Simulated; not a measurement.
# Relaxation around Nb on the Ga site in GaN

Nb on the Ga site in GaN, a crystal with space group F4̄3m: neutral, in a supercell of 54 atoms whose total spin moment was set to 2 μB. The atoms were relaxed with r²SCAN.

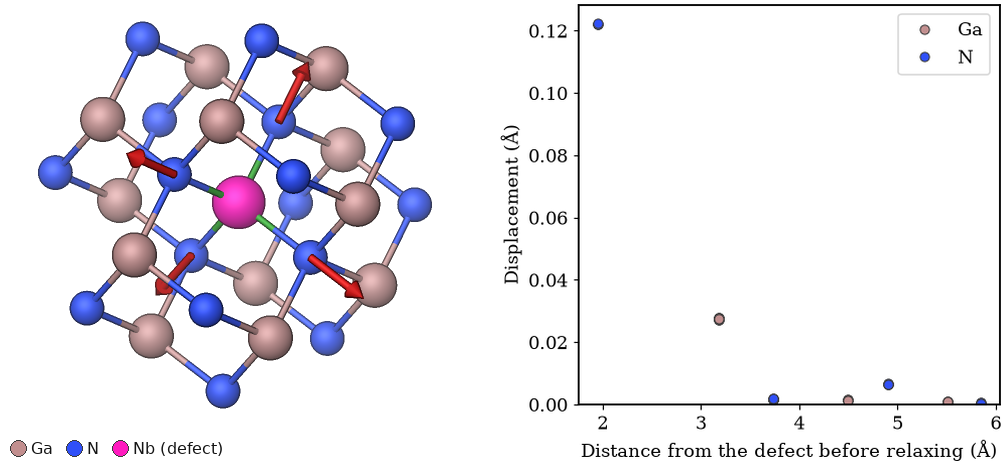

Left: the surroundings of the defect before relaxing, with arrows 12 times as long as the displacements. Right: how far each other atom moves.

The nearest neighbours of the Nb atom are four N. Their distance from it grows from 1.95 to 2.07 Å on average. The largest displacement of another atom is 0.12 Å; beyond 4.8 Å, half the shortest distance between a defect and its periodic image, no atom moves by more than 0.01 Å.

The run (relaxation of atoms, r2SCAN, spin-polarised, NbGa26N27, 54 atoms, k-mesh 2×2×2, cutoff 500 eV) took 16 min on 4 threads of Arm Neoverse V2, shared host.
